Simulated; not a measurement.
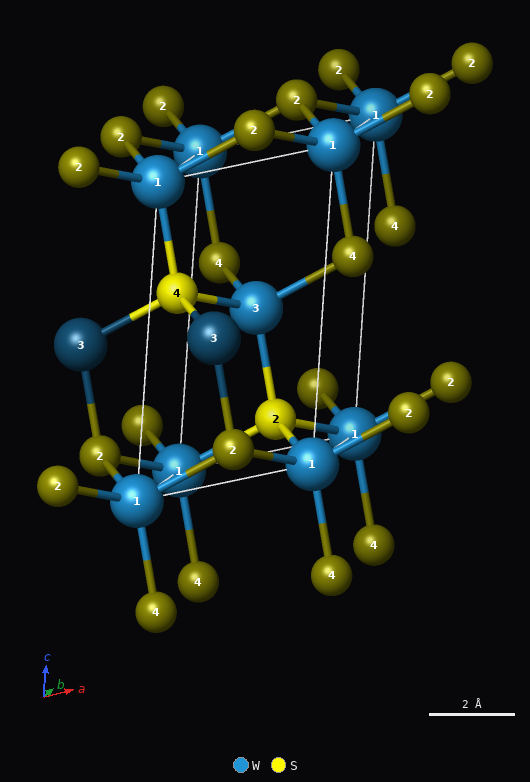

The structure as given in the input (ball-and-stick view of the reduced cell, seen slightly off an axis; neighbours outside the cell are drawn fainter; atoms are numbered from 1 in the order of the input). An atom can appear more than once, as a periodic image.

Single-point calculation of WS

- system: WS (4 atoms in the cell)
- method: DFT r2SCAN+U, scalar-relativistic, plane waves, PAW, Ueff = 6.2 eV on W d

The structure was built on a prototype by a generator; it need not be a known phase. The run did not end well. It belongs to a series of runs on one base structure; here: volume dafm0: 1.18 V/V0. Figures and captions count atoms from 1; the log counts them from 0 in places.

Log
```
W: projections on atomic orbitals take those of the free atom [Kr 4d10 4f14] 5s2 5p6 5d4 6s2, of charge +0.00 (hamiltonian.pseudopotentials.projection_atoms); the dataset's partial waves leave at most 6.5e-5 of an orbital's norm unspanned inside its sphere
S: projections on atomic orbitals take those of the free atom [Ne] 3s2 3p4, of charge +0.00 (hamiltonian.pseudopotentials.projection_atoms); the dataset's partial waves leave at most 1.6e-7 of an orbital's norm unspanned inside its sphere
Engine: dft, x86_64-unknown-linux-gnu
Pseudopotentials: kind: paw
Pseudopotential: W, paw, valence charge 14, recommended cutoff 500 eV (meta_gga), W.paw
Pseudopotential: S, paw, valence charge 6, recommended cutoff 500 eV (meta_gga), S.paw
Functional definition: r2SCAN
  parameter k0 = 0.174
  parameter k1 = 0.065
  parameter a1 = 4.9479
  exchange = r2scan_x(k0 = k0, k1 = k1, a1 = a1)
  correlation = r2scan_c
Crystal: 4 atoms, lattice volume = 122.344 Å³
Basis set: ecut = 500 eV, 3009 PW (Γ), exchange–correlation on 144×144×288 points (64 copies of the dense FFT grid, shifted against one another)
Bands: 26, of which v1, the nominal top of the filled ones, is band 20 counted from 1 (19 counted from 0)
Symmetry: 6 space group operations
Space group: R3m (ITA 160), of the structure as read, at distance tolerance 5.0e-5 Å
Magnetic group: BNS 160.68 (UNI 1298), of the structure as read, at distance tolerance 5.0e-5 Å
k-points: 98 of 864 (time reversal used)
Non-local potential: W, projectors of the file, l = 0: 3, l = 1: 2, l = 2: 2, l = 3: 1
Non-local potential: S, projectors of the file, l = 0: 2, l = 1: 2, l = 2: 2
PAW form: soft (Blöchl's): semilocal exchange-correlation on the pseudo side does not see the compensation charge
PAW frozen core: W, regenerated for the run's functional (the file was generated under x = pbe(κ = 0.804, μ = 0.2195149727645171), c = pbe(β = 0.06672455060314922))
PAW frozen core: S, regenerated for the run's functional (the file was generated under x = pbe(κ = 0.804, μ = 0.2195149727645171), c = pbe(β = 0.06672455060314922))
PAW one-centre angular grid: W, 590 points (default); XC on 160 Gauss nodes
PAW one-centre angular grid: S, 302 points (default); XC on 160 Gauss nodes
Initial density: superposition of atomic densities (chi_scale 0.1, normalization cell)
Starting moments: Σ|m| = 2 μB on 2 of 4 sites
Starting magnetic order: antiferromagnet; a translation exchanges its spin sublattices: spin-degenerate at every k-point
Initial wavefunctions: pseudopotential atomic-orbital guess
Functional: x = r2scan, c = r2scan; τ floored in thin density (d = 2e-4 eV/Å³)
SCF iter   1: F=—  HF=-22584.691518 eV  |F-HF|=—  |Δ(HF+E_count)|=         —  Δρ=3.75e-2 (↑3.75e-2 ↓3.75e-2)  dr2=1.86e0  dr2_τ=2.13e-1  dr2_m=1.31e0  M=0.000 μB ∫|m|=5.987 μB  β_m=1.00  ethr=3.10e-3  ⟨swp⟩=5.4  Hψ=10279  notcnv=0
preconditioner: auto → Kerker (q_TF=auto, 2.264 Å⁻¹)  [metal: Δε(μ)=0.012 eV  Ē_g=6.587 eV  σ=0.100 eV  W_gap=0.07  n_scr=28 (ndim 8)  ℏωp=16.4 eV  f_vac=0.011  D(μ)=4.72/eV (n_scr^D=36)]
spin=Collinear: Kerker preconditioning applied to the charge; magnetization (m = ρ↑ − ρ↓) channel mixes plain (no charge-response kernel on spin).
SCF iter   2: F=—  HF=-22589.475686 eV  |F-HF|=—  |Δ(HF+E_count)|=    4.78e0  Δρ=1.88e-2 (↑1.88e-2 ↓1.88e-2)  dr2=7.54e-1  dr2_τ=4.02e-2  dr2_m=2.49e-1  M=0.000 μB ∫|m|=7.678 μB  β_m=1.00  ethr=3.10e-3  ⟨swp⟩=3.0  Hψ=5725  notcnv=0  defer=31  κ⁻¹=1.0e0(r=1)
SCF iter   3: F=—  HF=-22591.699589 eV  |F-HF|=—  |Δ(HF+E_count)|=    2.22e0  Δρ=1.01e-2 (↑1.01e-2 ↓1.01e-2)  dr2=4.27e-1  dr2_τ=6.82e-3  dr2_m=3.31e-2  M=0.000 μB ∫|m|=8.269 μB  β_m=1.00  ethr=1.89e-3  ⟨swp⟩=3.4  Hψ=5287  notcnv=0  defer=102  κ⁻¹=3.6e-2(r=2)
SCF iter   4: F=—  HF=-22592.845470 eV  |F-HF|=—  |Δ(HF+E_count)|=    1.15e0  Δρ=3.11e-3 (↑3.11e-3 ↓3.11e-3)  dr2=3.51e-2  dr2_τ=1.03e-3  dr2_m=6.01e-3  M=0.000 μB ∫|m|=8.557 μB  β_m=1.00  ethr=1.07e-3  ⟨swp⟩=3.2  Hψ=4806  notcnv=0  defer=111  κ⁻¹=8.1e-4(r=3)
SCF iter   5: F=—  HF=-22593.479461 eV  |F-HF|=—  |Δ(HF+E_count)|=   6.34e-1  Δρ=2.65e-3 (↑2.65e-3 ↓2.65e-3)  dr2=2.66e-2  dr2_τ=2.94e-4  dr2_m=3.36e-3  M=0.000 μB ∫|m|=8.738 μB  β_m=1.00  ethr=8.77e-5  ⟨swp⟩=2.4  Hψ=4431  notcnv=0  defer=111  κ⁻¹=7.0e-4(r=4)
SCF iter   6: F=—  HF=-22593.821109 eV  |F-HF|=—  |Δ(HF+E_count)|=   3.42e-1  Δρ=1.22e-3 (↑1.22e-3 ↓1.22e-3)  dr2=6.12e-3  dr2_τ=1.58e-4  dr2_m=7.95e-4  M=0.000 μB ∫|m|=8.833 μB  β_m=1.00  ethr=6.66e-5  ⟨swp⟩=2.9  Hψ=4910  notcnv=0  defer=111  κ⁻¹=2.1e-4(r=5)
SCF iter   7: F=—  HF=-22594.001230 eV  |F-HF|=—  |Δ(HF+E_count)|=   1.80e-1  Δρ=9.37e-4 (↑9.37e-4 ↓9.37e-4)  dr2=1.47e-3  dr2_τ=7.49e-5  dr2_m=7.06e-4  M=0.000 μB ∫|m|=8.925 μB  β_m=1.00  ethr=1.53e-5  ⟨swp⟩=2.1  Hψ=3819  notcnv=0  defer=111  κ⁻¹=1.7e-4(r=6)
SCF iter   8: F=—  HF=-22594.099158 eV  |F-HF|=—  |Δ(HF+E_count)|=   9.79e-2  Δρ=7.25e-4 (↑7.25e-4 ↓7.25e-4)  dr2=1.42e-3  dr2_τ=6.27e-5  dr2_m=4.25e-4  M=0.000 μB ∫|m|=8.997 μB  β_m=1.00  ethr=3.68e-6  ⟨swp⟩=2.1  Hψ=4732  notcnv=0  defer=109  κ⁻¹=9.5e-6(r=7)
SCF iter   9: F=—  HF=-22594.151489 eV  |F-HF|=—  |Δ(HF+E_count)|=   5.23e-2  Δρ=3.61e-4 (↑3.61e-4 ↓3.61e-4)  dr2=1.09e-4  dr2_τ=1.18e-5  dr2_m=1.28e-4  M=0.000 μB ∫|m|=9.039 μB  β_m=0.30  ethr=3.55e-6  ⟨swp⟩=2.1  Hψ=4531  notcnv=0  defer=111
Mixer restart at iter 9: flushing history
spin-set hold released at iteration 9 (site moments contracting): the magnetisation degrees of freedom join the quasi-Newton model from the next iteration; the mixer history was flushed
SCF iter  10: F=—  HF=-22594.180110 eV  |F-HF|=—  |Δ(HF+E_count)|=   2.86e-2  Δρ=5.50e-4 (↑5.50e-4 ↓5.50e-4)  dr2=5.80e-4  dr2_τ=1.05e-5  dr2_m=2.66e-4  M=0.000 μB ∫|m|=9.068 μB  β_m=0.30  ethr=2.72e-7  ⟨swp⟩=2.7  Hψ=4850  notcnv=0  defer=111  κ⁻¹=1.0e0(r=1)
SCF iter  11: F=—  HF=-22594.214696 eV  |F-HF|=—  |Δ(HF+E_count)|=   3.46e-2  Δρ=8.52e-4 (↑8.52e-4 ↓8.52e-4)  dr2=2.36e-3  dr2_τ=7.39e-6  dr2_m=5.22e-4  M=0.000 μB ∫|m|=9.149 μB  β_m=0.30  ethr=2.72e-7  ⟨swp⟩=3.0  Hψ=5654  notcnv=0  defer=114  κ⁻¹=2.5e-3(r=2)
SCF iter  12: F=—  HF=-22594.216231 eV  |F-HF|=—  |Δ(HF+E_count)|=   1.54e-3  Δρ=3.62e-4 (↑3.62e-4 ↓3.62e-4)  dr2=4.30e-4  dr2_τ=2.72e-6  dr2_m=7.77e-5  M=0.000 μB ∫|m|=9.175 μB  β_m=0.30  ethr=2.72e-7  ⟨swp⟩=3.0  Hψ=5556  notcnv=0  defer=117  κ⁻¹=1.0e-3(r=3)
SCF iter  13: F=—  HF=-22594.216536 eV  |F-HF|=—  |Δ(HF+E_count)|=   3.05e-4  Δρ=2.32e-4 (↑2.32e-4 ↓2.32e-4)  dr2=9.43e-5  dr2_τ=1.90e-6  dr2_m=3.43e-5  M=0.000 μB ∫|m|=9.189 μB  β_m=0.30  ethr=2.72e-7  ⟨swp⟩=3.0  Hψ=4951  notcnv=0  defer=118  κ⁻¹=4.2e-4(r=4)
SCF iter  14: F=—  HF=-22594.216652 eV  |F-HF|=—  |Δ(HF+E_count)|=   1.16e-4  Δρ=5.13e-5 (↑5.13e-5 ↓5.13e-5)  dr2=8.90e-6  dr2_τ=1.56e-7  dr2_m=9.53e-7  M=0.000 μB ∫|m|=9.199 μB  β_m=0.30  ethr=2.36e-7  ⟨swp⟩=2.1  Hψ=4481  notcnv=0  defer=129  κ⁻¹=1.6e-5(r=5)
SCF iter  15: F=—  HF=-22594.216658 eV  |F-HF|=—  |Δ(HF+E_count)|=   6.19e-6  Δρ=3.78e-5 (↑3.78e-5 ↓3.78e-5)  dr2=4.96e-6  dr2_τ=8.20e-8  dr2_m=4.90e-7  M=0.000 μB ∫|m|=9.200 μB  β_m=0.30  ethr=2.23e-8  ⟨swp⟩=2.1  Hψ=3162  notcnv=0  defer=129  κ⁻¹=1.2e-5(r=6)
SCF iter  16: F=—  HF=-22594.216664 eV  |F-HF|=—  |Δ(HF+E_count)|=   5.88e-6  Δρ=1.18e-5 (↑1.18e-5 ↓1.18e-5)  dr2=5.67e-7  dr2_τ=8.62e-9  dr2_m=4.96e-8  M=0.000 μB ∫|m|=9.201 μB  β_m=0.30  ethr=1.24e-8  ⟨swp⟩=2.0  Hψ=4188  notcnv=0  defer=129  κ⁻¹=5.3e-7(r=7)
SCF iter  17: F=—  HF=-22594.216664 eV  |F-HF|=—  |Δ(HF+E_count)|=   3.73e-7  Δρ=6.77e-6 (↑6.77e-6 ↓6.77e-6)  dr2=2.16e-7  dr2_τ=5.29e-9  dr2_m=1.43e-8  M=0.000 μB ∫|m|=9.200 μB  β_m=0.30  ethr=1.42e-9  ⟨swp⟩=2.6  Hψ=3751  notcnv=0  defer=131  κ⁻¹=2.6e-7(r=8)
SCF iter  18: F=-22594.216664 eV  HF=-22594.216664 eV  |F-HF|=3.85e-8  |Δ(HF+E_count)|=   1.45e-7  Δρ=3.96e-6 (↑3.96e-6 ↓3.96e-6)  dr2=2.57e-8  dr2_τ=7.78e-10  dr2_m=1.22e-8  M=0.000 μB ∫|m|=9.200 μB  ethr=2.50e-10  ⟨swp⟩=13.2  Hψ=11951  notcnv=0
SCF 1 converged in 18 iterations: F = -22594.216664 eV  dr2 = 2.57e-8
  greatest PAW one-centre occupation: 1.000 electrons in one spin orbital (limit 2), on the W atom at site 2 (counted from 0), in its partial waves of l = 0
```

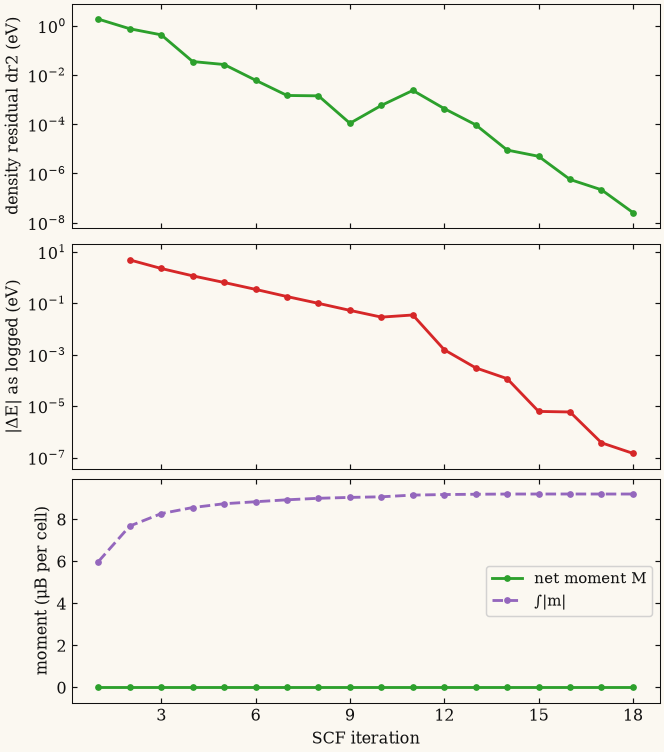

Convergence of the self-consistent field: density residual dr2, size of the energy change and magnetic moment against the SCF iteration. The run ended after 18 iterations. The net moment stays at 0.0 μB per cell.

```
Symmetry: 2 space group operations
k-points: 242 of 864 (time reversal used)
Initial density: read from a saved state, or passed on in memory by an earlier SCF of this step, an earlier step, the calling program or the single point that the run made first
Starting moments: Σ|m| = 2 μB on 2 of 4 sites; this step starts from the density that it was given
Initial wavefunctions: those read from a saved state, or passed on in memory by an earlier step or the calling program
the translation (0, 0, 0.5) carries every atom to within crystal.symmetry.tolerance of an atom of its element with the starting moment reversed, but both spin channels are solved: the run starts from a saved state that isn't shown to keep it, or this solve from the single point that its walk made first
```

The run was set up as follows.

The input
```yaml
crystal:
  lattice:
    - [0.0, 3.1273368353, 3.1273368353]
    - [3.1273368353, 0.0, 3.1273368353]
    - [6.2546736707, 6.2546736707, 0.0]
  atoms:
    - { symbol: W, position: [0.0, 0.0, 0.0], spin: 1.0 }
    - { symbol: S, position: [0.25, 0.25, 0.125] }
    - { symbol: W, position: [0.0, 0.0, 0.5], spin: -1.0 }
    - { symbol: S, position: [0.25, 0.25, 0.625] }
basis:
  ecutwfc: 500
kpoints:
  mp_grid: { grid: [12, 12, 6] }
hamiltonian:
  xc: r2scan
  hubbard: { sites: [{ species: W, l: d, u_eff: 6.2 }] }
scf:
  occupations: { method: gaussian, width: 0.1 }
output:
  forces: true
  stress: true
  eigenvalues: true
  populations: true
magnetization:
  spin_polarized: true
```

Run as:
```bash
dft run input.yaml --threads 1 --pin off --max-ram 2560MiB --backend cpu --events-out ev --progress --plain --runs-dir out
```

What the run reported

```csv
quantity,value
outcome,stopped at the time limit
space group (tolerance 0.01 Å),F-43m (216)
hardware,"1 thread of Intel Xeon @ 2.90GHz (Ice Lake), 192 GiB of memory available, shared host"
wall time,2.1 min
peak memory,1.7 GiB
```

What went wrong

The run was cut off by its time limit, so the output is incomplete. The electronic state found may not be the lowest one.
